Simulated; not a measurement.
# BrFH₂NSi radical: an energy map over angle H5–N1–Si2 and dihedral H5–N1–Si2–F3

A grid of calculations on BrFH₂NSi, SMILES N[Si](F)Br, spin multiplicity 2, to see where the energy is lowest and how it rises around there.

Method: UKS r2SCAN0-D4/def2-SVP; program: unnamed code.

## Step 1: Where the work starts

SMILES `N[Si](F)Br`, 6 atoms, charge 0, spin multiplicity 2.

Atoms are counted from 1 here; the program's logs count them from 0.

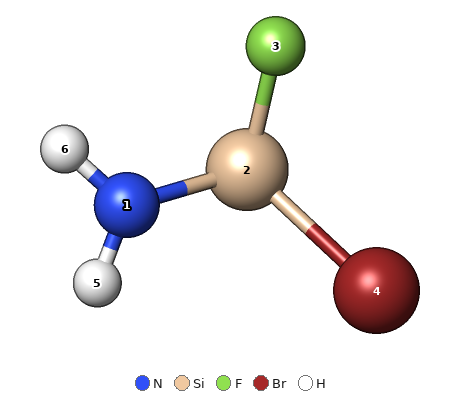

As it starts; nitrogen blue, silicon light orange, fluorine green, bromine red, hydrogen white; atoms are numbered from 1 in the order of the file.

Geometry (Å):

```xyz
6

N    -0.46812    0.75315    0.07309
Si    0.42460   -0.62757   -0.48731
F     1.98123   -0.32520   -0.05280
Br   -0.38490   -2.43704    0.60459
H    -1.49056    0.74407    0.01021
H    -0.09119    1.69052   -0.10310
```

This geometry comes from a loose relaxation at PBE in a small basis, which is not shown.

## Step 2: Geometry optimisation

input.yaml

```yaml
crystal:
  periodic: [false, false, false]
  atoms:
    - { symbol: "N", position_ang: [-0.468116, 0.753149, 0.073094] }
    - { symbol: Si, position_ang: [0.424603, -0.627568, -0.487312] }
    - { symbol: F, position_ang: [1.981234, -0.325195, -0.052799] }
    - { symbol: Br, position_ang: [-0.3849, -2.437045, 0.604586] }
    - { symbol: H, position_ang: [-1.490557, 0.74407, 0.010212] }
    - { symbol: H, position_ang: [-0.091193, 1.690518, -0.103101] }
magnetization:
  spin_polarized: true
  initial_magnetization: 1
basis:
  gaussian: { orbitals: def2-SVP }
hamiltonian:
  xc: { name: r2SCAN0 }
  dispersion: d4
output:
  forces: true
relax:
  f_tol: 0.003
  max_steps: 120
```

On the command line:

```console
$ dft run input.yaml --threads 1 --pin off --max-ram 2560MiB --backend cpu --events-out ev --progress --plain --runs-dir out
```

Standard output:

```text
Warning: RAYON_NUM_THREADS=1 ignored (pool sized by the plan → 1); use --threads N
The last accepted step is kept in <dir> (removed where the run ends without a failure and the disk answers)
Engine: dft, aarch64-unknown-linux-gnu
Functional definition: r2SCAN0
  parameter a = 0.25
  parameter k0 = 0.174
  parameter k1 = 0.065
  parameter a1 = 4.9479
  exchange = (1 - a)*r2scan_x(k0 = k0, k1 = k1, a1 = a1) + a*exact_x
  correlation = r2scan_c
907 factors; integrals over basis functions are off by at most 5.9e-4 eV
mean field evaluation 1: about -82142.5555 eV, gradient 3.7e1 eV
mean field evaluation 2: about -82134.5728 eV, gradient 5.4e1 eV
mean field evaluation 4: about -82147.8769 eV, gradient 3.0e0 eV
mean field evaluation 8: about -82147.9150 eV, gradient 5.3e-2 eV
mean field evaluation 16: about -82147.9151 eV, gradient 7.3e-5 eV
mean field -82147.91505488 eV, -3018.8801964102 hartree, gradient 1.1e-5 eV, S^2 0.754375; 0 other end points of the search recorded, 0 dependent functions left out
the calculation of the forces begins
reference -82147.91506206 eV, -3018.8801966739 hartree; 34, 33 occupied and 54, 55 virtual orbitals, 907 factors
relax step   1: F+E_penalty+E_count = -82147.95375026 eV  Δ(F+E_penalty+E_count) = +0.000e0 eV  max|allowed force component| = 8.198e-1 eV/Å  Δτ_max = 0.0000 Å  (31 SCF iters, accepted)
these checks for a lower state are left out or cut short: starts, cluster_reference, orbital_swaps, neighbouring_geometries, increment
907 factors; integrals over basis functions are off by at most 5.5e-4 eV
mean field -82147.94797312 eV, -3018.8814061331 hartree, gradient 6.9e-5 eV, S^2 0.754002; 0 other end points of the search recorded, 0 dependent functions left out
the calculation of the forces begins
reference -82147.94798030 eV, -3018.8814063969 hartree; 34, 33 occupied and 54, 55 virtual orbitals, 907 factors
relax step   2: F+E_penalty+E_count = -82147.98677290 eV  Δ(F+E_penalty+E_count) = -3.302e-2 eV  max|allowed force component| = 4.586e-1 eV/Å  Δτ_max = 0.0266 Å  (31 SCF iters, accepted)
these checks for a lower state are left out or cut short: starts, cluster_reference, orbital_swaps, neighbouring_geometries, increment
907 factors; integrals over basis functions are off by at most 5.4e-4 eV
mean field -82147.95609568 eV, -3018.8817046317 hartree, gradient 6.5e-5 eV, S^2 0.753817; 0 other end points of the search recorded, 0 dependent functions left out
the calculation of the forces begins
reference -82147.95610287 eV, -3018.8817048960 hartree; 34, 33 occupied and 54, 55 virtual orbitals, 907 factors
relax step   3: F+E_penalty+E_count = -82147.99496315 eV  Δ(F+E_penalty+E_count) = -8.190e-3 eV  max|allowed force component| = 8.864e-2 eV/Å  Δτ_max = 0.0153 Å  (31 SCF iters, accepted)
these checks for a lower state are left out or cut short: starts, cluster_reference, orbital_swaps, neighbouring_geometries, increment
907 factors; integrals over basis functions are off by at most 5.1e-4 eV
mean field evaluation 32: about -82147.9543 eV, gradient 7.3e-2 eV
mean field -82147.95439325 eV, -3018.8816420687 hartree, gradient 2.2e-5 eV, S^2 0.753633; 0 other end points of the search recorded, 0 dependent functions left out
the calculation of the forces begins
reference -82147.95440051 eV, -3018.8816423352 hartree; 34, 33 occupied and 54, 55 virtual orbitals, 907 factors
relax step   4: F+E_penalty+E_count = -82147.99326841 eV  Δ(F+E_penalty+E_count) = +1.695e-3 eV  max|allowed force component| = 3.056e-1 eV/Å  Δτ_max = 0.0654 Å  (32 SCF iters, rejected (line search))
these checks for a lower state are left out or cut short: starts, cluster_reference, orbital_swaps, neighbouring_geometries, increment
907 factors; integrals over basis functions are off by at most 5.3e-4 eV
mean field -82147.95825171 eV, -3018.8817838644 hartree, gradient 6.7e-5 eV, S^2 0.753775; 0 other end points of the search recorded, 0 dependent functions left out
the calculation of the forces begins
reference -82147.95825893 eV, -3018.8817841296 hartree; 34, 33 occupied and 54, 55 virtual orbitals, 907 factors
relax step   5: F+E_penalty+E_count = -82147.99711980 eV  Δ(F+E_penalty+E_count) = -2.157e-3 eV  max|allowed force component| = 2.480e-2 eV/Å  Δτ_max = 0.0295 Å  (29 SCF iters, accepted)
these checks for a lower state are left out or cut short: starts, cluster_reference, orbital_swaps, neighbouring_geometries, increment
907 factors; integrals over basis functions are off by at most 5.3e-4 eV
mean field -82147.95830783 eV, -3018.8817859267 hartree, gradient 1.5e-5 eV, S^2 0.753769; 0 other end points of the search recorded, 0 dependent functions left out
the calculation of the forces begins
reference -82147.95831504 eV, -3018.8817861918 hartree; 34, 33 occupied and 54, 55 virtual orbitals, 907 factors
relax step   6: F+E_penalty+E_count = -82147.99717259 eV  Δ(F+E_penalty+E_count) = -5.279e-5 eV  max|allowed force component| = 2.240e-2 eV/Å  Δτ_max = 0.0019 Å  (27 SCF iters, accepted)
these checks for a lower state are left out or cut short: starts, cluster_reference, orbital_swaps, neighbouring_geometries, increment
907 factors; integrals over basis functions are off by at most 5.3e-4 eV
mean field -82147.95867809 eV, -3018.8817995336 hartree, gradient 6.8e-5 eV, S^2 0.753750; 0 other end points of the search recorded, 0 dependent functions left out
the calculation of the forces begins
reference -82147.95868532 eV, -3018.8817997993 hartree; 34, 33 occupied and 54, 55 virtual orbitals, 907 factors
relax step   7: F+E_penalty+E_count = -82147.99753902 eV  Δ(F+E_penalty+E_count) = -3.664e-4 eV  max|allowed force component| = 3.114e-2 eV/Å  Δτ_max = 0.0163 Å  (29 SCF iters, accepted)
these checks for a lower state are left out or cut short: starts, cluster_reference, orbital_swaps, neighbouring_geometries, increment
907 factors; integrals over basis functions are off by at most 5.3e-4 eV
mean field -82147.95885270 eV, -3018.8818059503 hartree, gradient 2.5e-5 eV, S^2 0.753753; 0 other end points of the search recorded, 0 dependent functions left out
the calculation of the forces begins
reference -82147.95885993 eV, -3018.8818062159 hartree; 34, 33 occupied and 54, 55 virtual orbitals, 907 factors
relax step   8: F+E_penalty+E_count = -82147.99770847 eV  Δ(F+E_penalty+E_count) = -1.695e-4 eV  max|allowed force component| = 1.428e-2 eV/Å  Δτ_max = 0.0098 Å  (27 SCF iters, accepted)
these checks for a lower state are left out or cut short: starts, cluster_reference, orbital_swaps, neighbouring_geometries, increment
907 factors; integrals over basis functions are off by at most 5.3e-4 eV
mean field -82147.95925544 eV, -3018.8818207509 hartree, gradient 7.1e-5 eV, S^2 0.753769; 0 other end points of the search recorded, 0 dependent functions left out
the calculation of the forces begins
reference -82147.95926267 eV, -3018.8818210163 hartree; 34, 33 occupied and 54, 55 virtual orbitals, 907 factors
relax step   9: F+E_penalty+E_count = -82147.99809249 eV  Δ(F+E_penalty+E_count) = -3.840e-4 eV  max|allowed force component| = 5.380e-2 eV/Å  Δτ_max = 0.0399 Å  (29 SCF iters, accepted)
these checks for a lower state are left out or cut short: starts, cluster_reference, orbital_swaps, neighbouring_geometries, increment
907 factors; integrals over basis functions are off by at most 5.3e-4 eV
mean field evaluation 64: about -82147.9442 eV, gradient 1.0e0 eV
mean field -82147.95934957 eV, -3018.8818242100 hartree, gradient 6.9e-5 eV, S^2 0.753777; 0 other end points of the search recorded, 0 dependent functions left out
the calculation of the forces begins
reference -82147.95935678 eV, -3018.8818244751 hartree; 34, 33 occupied and 54, 55 virtual orbitals, 907 factors
relax step  10: F+E_penalty+E_count = -82147.99818681 eV  Δ(F+E_penalty+E_count) = -9.432e-5 eV  max|allowed force component| = 7.214e-2 eV/Å  Δτ_max = 0.0303 Å  (29 SCF iters, accepted)
these checks for a lower state are left out or cut short: starts, cluster_reference, orbital_swaps, neighbouring_geometries, increment
907 factors; integrals over basis functions are off by at most 5.3e-4 eV
mean field -82147.95944588 eV, -3018.8818277494 hartree, gradient 1.2e-5 eV, S^2 0.753768; 0 other end points of the search recorded, 0 dependent functions left out
the calculation of the forces begins
reference -82147.95945310 eV, -3018.8818280145 hartree; 34, 33 occupied and 54, 55 virtual orbitals, 907 factors
relax step  11: F+E_penalty+E_count = -82147.99827955 eV  Δ(F+E_penalty+E_count) = -9.275e-5 eV  max|allowed force component| = 3.022e-2 eV/Å  Δτ_max = 0.0094 Å  (28 SCF iters, accepted)
these checks for a lower state are left out or cut short: starts, cluster_reference, orbital_swaps, neighbouring_geometries, increment
907 factors; integrals over basis functions are off by at most 5.3e-4 eV
mean field -82147.95931878 eV, -3018.8818230783 hartree, gradient 1.3e-5 eV, S^2 0.753750; 0 other end points of the search recorded, 0 dependent functions left out
the calculation of the forces begins
reference -82147.95932599 eV, -3018.8818233434 hartree; 34, 33 occupied and 54, 55 virtual orbitals, 907 factors
relax step  12: F+E_penalty+E_count = -82147.99813430 eV  Δ(F+E_penalty+E_count) = +1.453e-4 eV  max|allowed force component| = 4.214e-2 eV/Å  Δτ_max = 0.0077 Å  (28 SCF iters, rejected (line search))
these checks for a lower state are left out or cut short: starts, cluster_reference, orbital_swaps, neighbouring_geometries, increment
907 factors; integrals over basis functions are off by at most 5.3e-4 eV
mean field -82147.95947900 eV, -3018.8818289665 hartree, gradient 2.3e-5 eV, S^2 0.753764; 0 other end points of the search recorded, 0 dependent functions left out
the calculation of the forces begins
reference -82147.95948622 eV, -3018.8818292316 hartree; 34, 33 occupied and 54, 55 virtual orbitals, 907 factors
relax step  13: F+E_penalty+E_count = -82147.99831146 eV  Δ(F+E_penalty+E_count) = -3.191e-5 eV  max|allowed force component| = 9.887e-3 eV/Å  Δτ_max = 0.0038 Å  (25 SCF iters, accepted)
these checks for a lower state are left out or cut short: starts, cluster_reference, orbital_swaps, neighbouring_geometries, increment
907 factors; integrals over basis functions are off by at most 5.3e-4 eV
mean field -82147.95948041 eV, -3018.8818290182 hartree, gradient 2.0e-5 eV, S^2 0.753764; 0 other end points of the search recorded, 0 dependent functions left out
the calculation of the forces begins
reference -82147.95948762 eV, -3018.8818292833 hartree; 34, 33 occupied and 54, 55 virtual orbitals, 907 factors
relax step  14: F+E_penalty+E_count = -82147.99831312 eV  Δ(F+E_penalty+E_count) = -1.660e-6 eV  max|allowed force component| = 2.739e-3 eV/Å  Δτ_max = 0.0004 Å  (22 SCF iters, accepted)
907 factors; integrals over basis functions are off by at most 5.3e-4 eV
mean field evaluation 96: about -82147.9288 eV, gradient 2.6e0 eV
mean field -82147.95948041 eV, -3018.8818290182 hartree, gradient 2.0e-5 eV, S^2 0.753764; 1 other end points of the search recorded, 0 dependent functions left out
the calculation of the forces begins
reference -82147.95948762 eV, -3018.8818292833 hartree; 34, 33 occupied and 54, 55 virtual orbitals, 907 factors
Total energy: -82147.99832033 eV, -3018.8832563591 hartree
Atom 0 at    -0.483679     0.739116    -0.002124 Å, force    -0.002023    -0.001543     0.000841 eV/Å
Atom 1 at     0.392836    -0.639237    -0.483120 Å, force     0.002739    -0.000160    -0.001040 eV/Å
Atom 2 at     1.925207    -0.310447    -0.080107 Å, force    -0.001812    -0.000328    -0.000064 eV/Å
Atom 3 at    -0.328232    -2.429447     0.642534 Å, force    -0.000043    -0.000094     0.000396 eV/Å
Atom 4 at    -1.490296     0.788800    -0.050364 Å, force    -0.000068     0.000437     0.000080 eV/Å
Atom 5 at    -0.044766     1.649145     0.017861 Å, force     0.001207     0.001687    -0.000214 eV/Å
Dipole moment:    -0.352318     0.499031    -0.202645 e Å
```

Wall time 2.6 min (1 thread of Arm Neoverse V2, shared host); peak memory 0.31 GiB.

The steps of the relaxation: (the energy doesn't fall at every step)

```csv
step,energy from step 1 (eV),largest force component (eV/Å)
1,0.0000,0.8198
2,-0.0330,0.4586
3,-0.0412,0.0886
4,-0.0395,0.3056
5,-0.0434,0.0248
6,-0.0434,0.0224
7,-0.0438,0.0311
8,-0.0440,0.0143
9,-0.0443,0.0538
10,-0.0444,0.0721
11,-0.0445,0.0302
12,-0.0444,0.0421
13,-0.0446,0.0099
14,-0.0446,0.0027
```

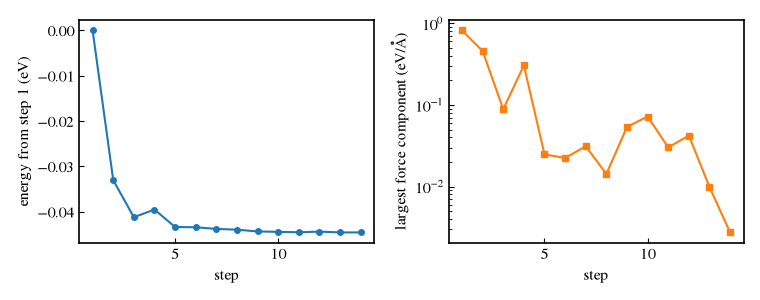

Energy and force, step by step.

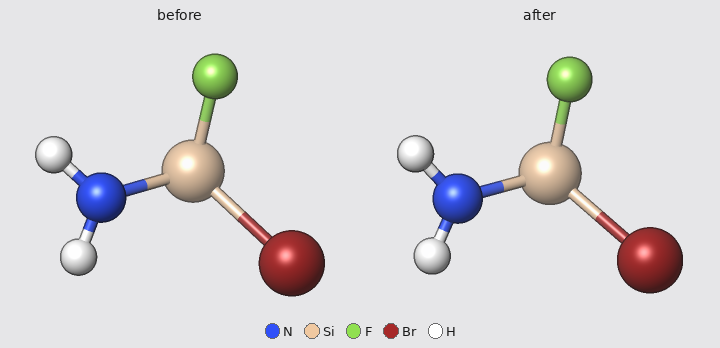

The geometry before (left) and after (right).

Close pairs (by a distance rule), those that changed most:

```csv
bond,before (Å),after (Å),change (Å)
N1–Si2,1.737,1.703,-0.034
Si2–Br4,2.263,2.234,-0.029
Si2–F3,1.644,1.618,-0.026
N1–H5,1.024,1.009,-0.015
N1–H6,1.026,1.011,-0.015
```

## Step 3: Setting up the map

- angle H5–N1–Si2: 11 values from 97.7 to 147.7 °
- dihedral H5–N1–Si2–F3: 12 values from −180 to 150 °, periodic

Nothing else is relaxed (all other coordinates rigid). Energies count from the relaxed molecule at the same level. Points are written as (first, second).

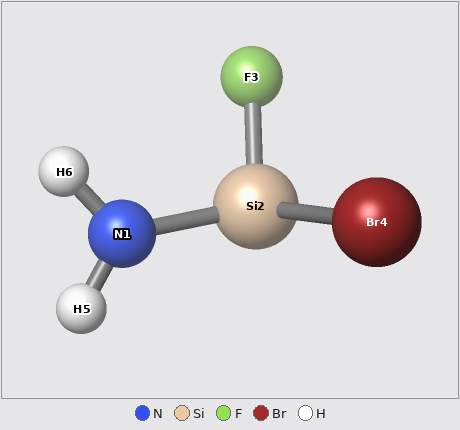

The geometry at (127.7°, 150°).

Of the runs on the grid, 3 are shown in the steps below; the others differ only in the two coordinates.

## Step 4: Point (127.7°, 150°)

input.yaml

```yaml
crystal:
  periodic: [false, false, false]
  atoms:
    - { symbol: "N", position_ang: [-0.483679, 0.739116, -0.002124] }
    - { symbol: Si, position_ang: [0.392836, -0.639237, -0.48312] }
    - { symbol: F, position_ang: [1.811639, -0.060466, -1.003415] }
    - { symbol: Br, position_ang: [0.711672, -1.987122, 1.270003] }
    - { symbol: H, position_ang: [-1.483924, 0.870787, -0.017818] }
    - { symbol: H, position_ang: [-0.044766, 1.649145, 0.017861] }
magnetization:
  spin_polarized: true
  initial_magnetization: 1
basis:
  gaussian: { orbitals: def2-SVP }
hamiltonian:
  xc: { name: r2SCAN0 }
  dispersion: d4
output:
  forces: true
```

On the command line:

```console
$ dft run input.yaml --threads 1 --pin off --max-ram 2560MiB --backend cpu --events-out ev --progress --plain --runs-dir out
```

Standard output:

```text
Warning: RAYON_NUM_THREADS=1 ignored (pool sized by the plan → 1); use --threads N
[... 8 set-up lines as earlier in the session ...]
844 factors; integrals over basis functions are off by at most 1.4e-3 eV
mean field evaluation 1: about -82142.5194 eV, gradient 3.7e1 eV
mean field evaluation 2: about -82136.0006 eV, gradient 5.2e1 eV
mean field evaluation 4: about -82147.8299 eV, gradient 2.7e0 eV
mean field evaluation 8: about -82147.8929 eV, gradient 2.2e-1 eV
mean field evaluation 16: about -82147.8932 eV, gradient 8.5e-4 eV
mean field -82147.89321343 eV, -3018.8793937517 hartree, gradient 2.3e-5 eV, S^2 0.753323; 0 other end points of the search recorded, 0 dependent functions left out
the calculation of the forces begins
reference -82147.89322070 eV, -3018.8793940188 hartree; 34, 33 occupied and 54, 55 virtual orbitals, 844 factors
Total energy: -82147.93205238 eV, -3018.8808210568 hartree
Atom 0 at    -0.483679     0.739116    -0.002124 Å, force    -0.131424     0.459994    -0.155986 eV/Å
Atom 1 at     0.392836    -0.639237    -0.483120 Å, force    -0.305015     0.177058     0.066546 eV/Å
Atom 2 at     1.811639    -0.060466    -1.003415 Å, force     0.041030    -0.096047     0.173523 eV/Å
Atom 3 at     0.711672    -1.987122     1.270003 Å, force     0.147917    -0.094514    -0.066431 eV/Å
Atom 4 at    -1.483924     0.870787    -0.017818 Å, force    -0.036424    -0.425347     0.048237 eV/Å
Atom 5 at    -0.044766     1.649145     0.017861 Å, force     0.283915    -0.021143    -0.065890 eV/Å
Dipole moment:    -0.455572     0.394127    -0.134861 e Å
```

Wall time 12 s (1 thread of Arm Neoverse V2, shared host); peak memory 0.29 GiB.

On the map this point reads 6.4 kJ/mol.

## Step 5: Point (137.7°, 120°)

input.yaml

```yaml
crystal:
  periodic: [false, false, false]
  atoms:
    - { symbol: "N", position_ang: [-0.483679, 0.739116, -0.002124] }
    - { symbol: Si, position_ang: [0.392836, -0.639237, -0.48312] }
    - { symbol: F, position_ang: [1.357423, -0.115864, -1.672379] }
    - { symbol: Br, position_ang: [1.621287, -1.392714, 1.224238] }
    - { symbol: H, position_ang: [-1.448472, 1.030365, 0.047078] }
    - { symbol: H, position_ang: [-0.044766, 1.649145, 0.017861] }
magnetization:
  spin_polarized: true
  initial_magnetization: 1
basis:
  gaussian: { orbitals: def2-SVP }
hamiltonian:
  xc: { name: r2SCAN0 }
  dispersion: d4
output:
  forces: true
```

On the command line:

```console
$ dft run input.yaml --threads 1 --pin off --max-ram 2560MiB --backend cpu --events-out ev --progress --plain --runs-dir out
```

Standard output:

```text
Warning: RAYON_NUM_THREADS=1 ignored (pool sized by the plan → 1); use --threads N
[... 8 set-up lines as earlier in the session ...]
844 factors; integrals over basis functions are off by at most 1.4e-3 eV
mean field evaluation 1: about -82142.2331 eV, gradient 3.8e1 eV
mean field evaluation 2: about -82136.3330 eV, gradient 5.1e1 eV
mean field evaluation 4: about -82147.6200 eV, gradient 2.3e0 eV
mean field evaluation 8: about -82147.6772 eV, gradient 2.2e-1 eV
mean field evaluation 16: about -82147.6775 eV, gradient 3.1e-4 eV
mean field -82147.67751607 eV, -3018.8714670197 hartree, gradient 5.7e-5 eV, S^2 0.752793; 0 other end points of the search recorded, 0 dependent functions left out
the calculation of the forces begins
reference -82147.67752338 eV, -3018.8714672886 hartree; 34, 33 occupied and 54, 55 virtual orbitals, 844 factors
Total energy: -82147.71634934 eV, -3018.8728941162 hartree
Atom 0 at    -0.483679     0.739116    -0.002124 Å, force    -0.356473     1.049715     0.128652 eV/Å
Atom 1 at     0.392836    -0.639237    -0.483120 Å, force    -0.578888     0.446934     0.100616 eV/Å
Atom 2 at     1.357423    -0.115864    -1.672379 Å, force     0.312129    -0.232916     0.142649 eV/Å
Atom 3 at     1.621287    -1.392714     1.224238 Å, force     0.097922    -0.008538    -0.222581 eV/Å
Atom 4 at    -1.448472     1.030365     0.047078 Å, force    -0.389141    -1.173398    -0.042438 eV/Å
Atom 5 at    -0.044766     1.649145     0.017861 Å, force     0.914450    -0.081797    -0.106899 eV/Å
Dipole moment:    -0.471716     0.311263     0.003989 e Å
```

Run time: 14 s. Hardware: 1 thread of Arm Neoverse V2, shared host; peak memory 0.29 GiB.

Energy on the map's scale: 27.2 kJ/mol.

## Step 6: Grid point (122.7°, −180°)

input.yaml

```yaml
crystal:
  periodic: [false, false, false]
  atoms:
    - { symbol: "N", position_ang: [-0.483679, 0.739116, -0.002124] }
    - { symbol: Si, position_ang: [0.392836, -0.639237, -0.48312] }
    - { symbol: F, position_ang: [1.942073, -0.248818, -0.225981] }
    - { symbol: Br, position_ang: [-0.178553, -2.385201, 0.788498] }
    - { symbol: H, position_ang: [-1.490284, 0.789188, -0.050211] }
    - { symbol: H, position_ang: [-0.044766, 1.649145, 0.017861] }
magnetization:
  spin_polarized: true
  initial_magnetization: 1
basis:
  gaussian: { orbitals: def2-SVP }
hamiltonian:
  xc: { name: r2SCAN0 }
  dispersion: d4
output:
  forces: true
```

On the command line:

```console
$ dft run input.yaml --threads 1 --pin off --max-ram 2560MiB --backend cpu --events-out ev --progress --plain --runs-dir out
```

Standard output:

```text
Warning: RAYON_NUM_THREADS=1 ignored (pool sized by the plan → 1); use --threads N
[... 8 set-up lines as earlier in the session ...]
845 factors; integrals over basis functions are off by at most 1.3e-3 eV
mean field evaluation 1: about -82142.5995 eV, gradient 3.7e1 eV
mean field evaluation 2: about -82136.0881 eV, gradient 5.2e1 eV
mean field evaluation 4: about -82147.8967 eV, gradient 2.6e0 eV
mean field evaluation 8: about -82147.9578 eV, gradient 2.2e-1 eV
mean field evaluation 16: about -82147.9580 eV, gradient 2.0e-4 eV
mean field -82147.95804767 eV, -3018.8817763659 hartree, gradient 8.0e-5 eV, S^2 0.753745; 0 other end points of the search recorded, 0 dependent functions left out
the calculation of the forces begins
reference -82147.95805487 eV, -3018.8817766305 hartree; 34, 33 occupied and 54, 55 virtual orbitals, 845 factors
Total energy: -82147.99688970 eV, -3018.8832037842 hartree
Atom 0 at    -0.483679     0.739116    -0.002124 Å, force     0.025214     0.022844    -0.033840 eV/Å
Atom 1 at     0.392836    -0.639237    -0.483120 Å, force    -0.030426     0.014590    -0.000438 eV/Å
Atom 2 at     1.942073    -0.248818    -0.225981 Å, force    -0.021753    -0.002148     0.025433 eV/Å
Atom 3 at    -0.178553    -2.385201     0.788498 Å, force     0.019443    -0.033210    -0.000554 eV/Å
Atom 4 at    -1.490284     0.789188    -0.050211 Å, force     0.003673    -0.006804     0.021091 eV/Å
Atom 5 at    -0.044766     1.649145     0.017861 Å, force     0.003848     0.004728    -0.011691 eV/Å
Dipole moment:    -0.372125     0.484064    -0.198674 e Å
```

Run time: 12 s. Hardware: 1 thread of Arm Neoverse V2, shared host; peak memory 0.29 GiB.

On the map this point reads 0.14 kJ/mol.

(Continued in part 2 of 2.)
